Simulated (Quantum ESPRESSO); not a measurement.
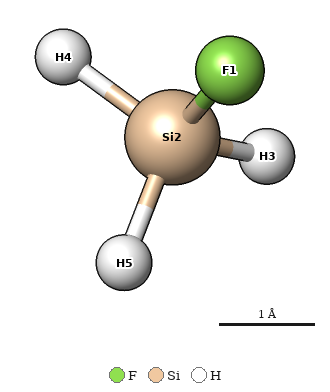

**Figure 1.** The input geometry (ball-and-stick view of the molecule without its box, seen at a tilt; atoms are numbered from 1 in the order of the input). Bond lengths as drawn: F–Si 1.54 Å and H–Si 1.41 to 1.51 Å.

# Run report: SiH3F, single-point calculation

SiH3F (5 atoms in the cell), computed with Kohn-Sham DFT of a periodic cell, PBE, PseudoDojo 0.4.1 SR PBE standard, no spin polarisation (Quantum ESPRESSO 7.5).

The input:
```
&CONTROL
  calculation = 'scf'
  prefix = 'pwscf'
  outdir = './tmp'
  pseudo_dir = './pseudo'
  tprnfor = .true.
  disk_io = 'nowf'
/
&SYSTEM
  ibrav = 0
  nat = 5
  ntyp = 3
  ecutwfc = 84
  nbnd = 13
  occupations = 'smearing'
  smearing = 'fd'
  degauss = 0.00367493
/
&ELECTRONS
  conv_thr = 1d-09
  electron_maxstep = 120
  mixing_beta = 0.5
/
ATOMIC_SPECIES
F     18.9984 F.upf
Si    28.0850 Si.upf
H      1.0080 H.upf
CELL_PARAMETERS angstrom
  12.0000000000    0.0000000000    0.0000000000
   0.0000000000   12.0000000000    0.0000000000
   0.0000000000    0.0000000000   12.0000000000
ATOMIC_POSITIONS crystal
F      0.4166670000    0.5153090000    0.5983490000
Si     0.5182730000    0.4993820000    0.5211030000
H      0.4832670000    0.4892890000    0.4090490000
H      0.5813350000    0.3986910000    0.5620500000
H      0.5872940000    0.6031090000    0.5369890000
K_POINTS gamma
```

Command:
```bash
OMP_NUM_THREADS=1 pw.x -in pw.in > pw.out
```

Output:
```
This program is part of the open-source Quantum ESPRESSO suite
     for quantum simulation of materials; please cite
         "P. Giannozzi et al., J. Phys.:Condens. Matter 21 395502 (2009);
         "P. Giannozzi et al., J. Phys.:Condens. Matter 29 465901 (2017);
         "P. Giannozzi et al., J. Chem. Phys. 152 154105 (2020);
          URL
     in publications or presentations arising from this work. More details at

     gamma-point specific algorithms are used

     G-vector sticks info
     --------------------
     sticks:   dense  smooth     PW     G-vecs:    dense   smooth      PW
     Sum       13753   13753   3433              1212941  1212941  151635

     Using Slab Decomposition

     bravais-lattice index     =            0
     lattice parameter (alat)  =      22.6767  a.u.
     unit-cell volume          =   11661.1220 (a.u.)^3
     number of atoms/cell      =            5
     number of atomic types    =            3
     number of electrons       =        14.00
     number of Kohn-Sham states=           13
     kinetic-energy cutoff     =      84.0000  Ry
     charge density cutoff     =     336.0000  Ry
     scf convergence threshold =      1.0E-09
     mixing beta               =       0.5000
     number of iterations used =            8  plain     mixing
     Exchange-correlation= PBE
                           (   1   4   3   4   0   0   0)

     celldm(1)=  22.676713  celldm(2)=   0.000000  celldm(3)=   0.000000
     celldm(4)=   0.000000  celldm(5)=   0.000000  celldm(6)=   0.000000

     crystal axes: (cart. coord. in units of alat)
               a(1) = (   1.000000   0.000000   0.000000 )
               a(2) = (   0.000000   1.000000   0.000000 )
               a(3) = (   0.000000   0.000000   1.000000 )

     reciprocal axes: (cart. coord. in units 2 pi/alat)
               b(1) = (  1.000000  0.000000  0.000000 )
               b(2) = (  0.000000  1.000000  0.000000 )
               b(3) = (  0.000000  0.000000  1.000000 )

     PseudoPot. # 1 for F  read from file:
     F.upf
     Pseudo is Norm-conserving + core correction, Zval =  7.0
     Generated using ONCVPSP code by D. R. Hamann
     Using radial grid of  832 points,  5 beta functions with:
                l(1) =   0
                l(2) =   0
                l(3) =   1
                l(4) =   1
                l(5) =   2

     PseudoPot. # 2 for Si read from file:
     Si.upf
     Pseudo is Norm-conserving + core correction, Zval =  4.0
     Generated using ONCVPSP code by D. R. Hamann
     Using radial grid of 1510 points,  6 beta functions with:
                l(1) =   0
                l(2) =   0
                l(3) =   1
                l(4) =   1
                l(5) =   2
                l(6) =   2

     PseudoPot. # 3 for H  read from file:
     H.upf
     Pseudo is Norm-conserving, Zval =  1.0
     Generated using ONCVPSP code by D. R. Hamann
     Using radial grid of 1166 points,  3 beta functions with:
                l(1) =   0
                l(2) =   0
                l(3) =   1

     atomic species   valence    mass     pseudopotential
     F                 7.00    18.99840     F ( 1.00)
     Si                4.00    28.08500     Si( 1.00)
     H                 1.00     1.00800     H ( 1.00)

     No symmetry found

   Cartesian axes

     site n.     atom                  positions (alat units)
         1        F      tau(   1) = (   0.4166670   0.5153090   0.5983490  )
         2        Si     tau(   2) = (   0.5182730   0.4993820   0.5211030  )
         3        H      tau(   3) = (   0.4832670   0.4892890   0.4090490  )
         4        H      tau(   4) = (   0.5813350   0.3986910   0.5620500  )
         5        H      tau(   5) = (   0.5872940   0.6031090   0.5369890  )

     number of k points=     1  Fermi-Dirac smearing, width (Ry)=  0.0037
                       cart. coord. in units 2pi/alat
        k(    1) = (   0.0000000   0.0000000   0.0000000), wk =   2.0000000

     Dense  grid:   606471 G-vectors     FFT dimensions: ( 135, 135, 135)

     Initial potential from superposition of free atoms

     starting charge      13.9994, renormalised to      14.0000

     negative rho (up, down):  4.339E-05 0.000E+00
     Starting wfcs are   11 randomized atomic wfcs +    2 random wfcs

     Self-consistent Calculation

     iteration #  1     ecut=    84.00 Ry     beta= 0.50
     Davidson diagonalization with overlap
     ethr =  1.00E-02,  avg # of iterations =  5.0

     negative rho (up, down):  1.824E-05 0.000E+00

     total energy              =     -61.32713596 Ry
     estimated scf accuracy    <       0.36016158 Ry

     iteration #  2     ecut=    84.00 Ry     beta= 0.50
     Davidson diagonalization with overlap
     ethr =  2.57E-03,  avg # of iterations =  2.0

     negative rho (up, down):  7.183E-06 0.000E+00

     total energy              =     -61.35434437 Ry
     estimated scf accuracy    <       0.05165385 Ry

     iteration #  3     ecut=    84.00 Ry     beta= 0.50
     Davidson diagonalization with overlap
     ethr =  3.69E-04,  avg # of iterations =  5.0

     negative rho (up, down):  1.196E-06 0.000E+00

     total energy              =     -61.35878089 Ry
     estimated scf accuracy    <       0.00603653 Ry

     iteration #  4     ecut=    84.00 Ry     beta= 0.50
     Davidson diagonalization with overlap
     ethr =  4.31E-05,  avg # of iterations = 11.0

     negative rho (up, down):  1.239E-07 0.000E+00

     total energy              =     -61.35938909 Ry
     estimated scf accuracy    <       0.00019337 Ry

     iteration #  5     ecut=    84.00 Ry     beta= 0.50
     Davidson diagonalization with overlap
     ethr =  1.38E-06,  avg # of iterations = 15.0

     total energy              =     -61.35943859 Ry
     estimated scf accuracy    <       0.00005714 Ry

     iteration #  6     ecut=    84.00 Ry     beta= 0.50
     Davidson diagonalization with overlap
     ethr =  4.08E-07,  avg # of iterations =  2.0

     total energy              =     -61.35944080 Ry
     estimated scf accuracy    <       0.00000577 Ry

     iteration #  7     ecut=    84.00 Ry     beta= 0.50
     Davidson diagonalization with overlap
     ethr =  4.12E-08,  avg # of iterations =  2.0

     total energy              =     -61.35944269 Ry
     estimated scf accuracy    <       0.00000046 Ry

     iteration #  8     ecut=    84.00 Ry     beta= 0.50
     Davidson diagonalization with overlap
     ethr =  3.31E-09,  avg # of iterations =  2.0

     total energy              =     -61.35944277 Ry
     estimated scf accuracy    <          9.6E-09 Ry

     iteration #  9     ecut=    84.00 Ry     beta= 0.50
     Davidson diagonalization with overlap
     ethr =  6.86E-11,  avg # of iterations =  2.0

     total energy              =     -61.35944277 Ry
     estimated scf accuracy    <          1.5E-09 Ry

     iteration # 10     ecut=    84.00 Ry     beta= 0.50
     Davidson diagonalization with overlap
     ethr =  1.05E-11,  avg # of iterations =  2.0

     End of self-consistent calculation

          k = 0.0000 0.0000 0.0000 ( 75818 PWs)   bands (ev):

   -29.9135 -13.7667 -11.0137 -10.8449 -10.8266  -8.2149  -7.8991  -0.9433
    -0.2679   0.3750   0.5156   0.6892   0.8130

     the Fermi energy is    -6.6187 ev

!    total energy              =     -61.35944277 Ry
     estimated scf accuracy    <          1.6E-10 Ry
     smearing contrib. (-TS)   =      -0.00000000 Ry
     internal energy E=F+TS    =     -61.35944277 Ry

     The total energy is F=E-TS. E is the sum of the following terms:
     one-electron contribution =    -122.90792013 Ry
     hartree contribution      =      63.85824791 Ry
     xc contribution           =     -16.32674334 Ry
     ewald contribution        =      14.01697279 Ry

     convergence has been achieved in  10 iterations

     Forces acting on atoms (cartesian axes, Ry/au):

     atom    1 type  1   force =    -0.08716746    0.00766861    0.05763455
     atom    2 type  2   force =     0.10840692    0.00391738    0.01503720
     atom    3 type  3   force =    -0.01773965   -0.00858991   -0.05684852
     atom    4 type  3   force =    -0.00413769    0.00684655   -0.00894423
     atom    5 type  3   force =     0.00063787   -0.00984263   -0.00687898

     Total force =     0.163954     Total SCF correction =     0.000020

=------------------------------------------------------------------------------=
   JOB DONE.
=------------------------------------------------------------------------------=
```

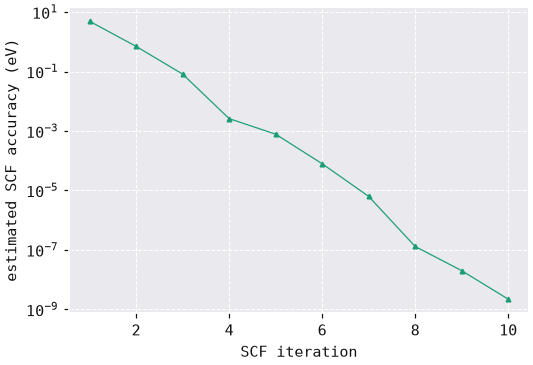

**Figure 2.** Convergence of the self-consistent field: estimated SCF accuracy against the iteration. The field takes 10 iterations in all.

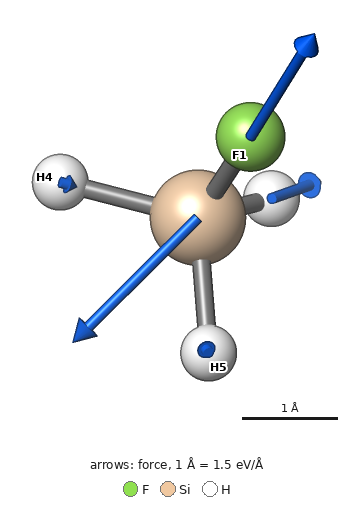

**Figure 3.** Forces on the atoms as blue arrows (ball-and-stick view of the molecule without its box, seen at a tilt; atoms are numbered from 1 in the order of the input). The largest act on Si2 (2.82 eV/Å); F1 (2.69 eV/Å); H3 (1.55 eV/Å). The geometry is not a stationary point of this energy.

Key numbers:

| quantity | value |
| --- | --- |
| outcome | converged |
| electrons treated | 14 |
| free energy | −834.8377 eV |
| Fermi energy | −6.619 eV |
| gap on the k-point mesh | 6.96 eV |
| largest force (length of the vector) | 2.816 eV/Å |
| hardware | 1 thread of AMD EPYC (Zen 3), 189 GiB of memory available, shared host |
| wall time | 1.9 min |
| peak memory | 0.84 GiB |

Notes:

Notes on the run: negative rho.
